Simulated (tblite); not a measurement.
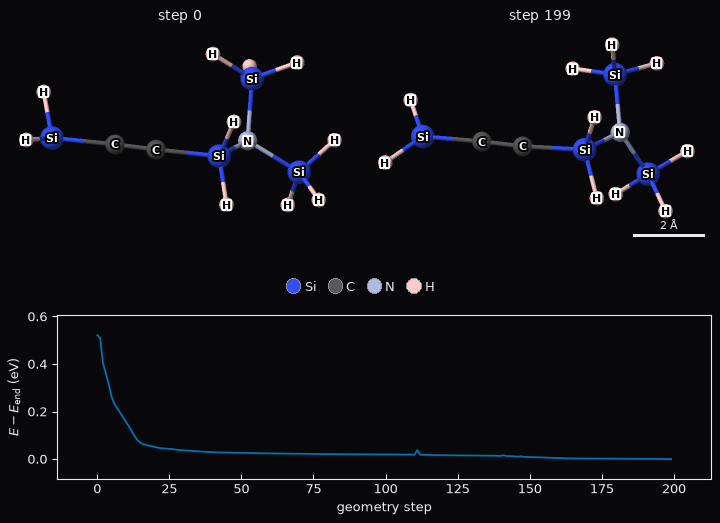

First and last geometry of a relaxation of C2H10NSi4 (multiplicity 2), with the history of the run. The picture is a ball-and-stick view, seen at a tilt.

Level of theory: tblite, GFN2-xTB geometry optimisation, gas phase. 

### What do the curves and the structures tell?

It converged. The energy falls by 0.521 eV in 199 geometry steps. The largest move after the best rigid fit is that of an H atom, 1.31 Å. By element the largest moves are H 1.31 Å, N 0.68 Å, Si 0.43 Å, C 0.27 Å. Some distances before and after: C–Si 1.842 → 1.795 Å, N–Si 1.774 → 1.739 Å, H–Si 1.483 → 1.449 Å, C–C 1.198 → 1.226 Å. Among the angles between lasting bonds that change: C–Si–H 108.7° → 120.1°, H–Si–H 109.8° → 118.9°, N–Si–H 116.5° → 107.6°. The run took 1.6 s on 1 thread of Arm Neoverse V2, on a shared host.
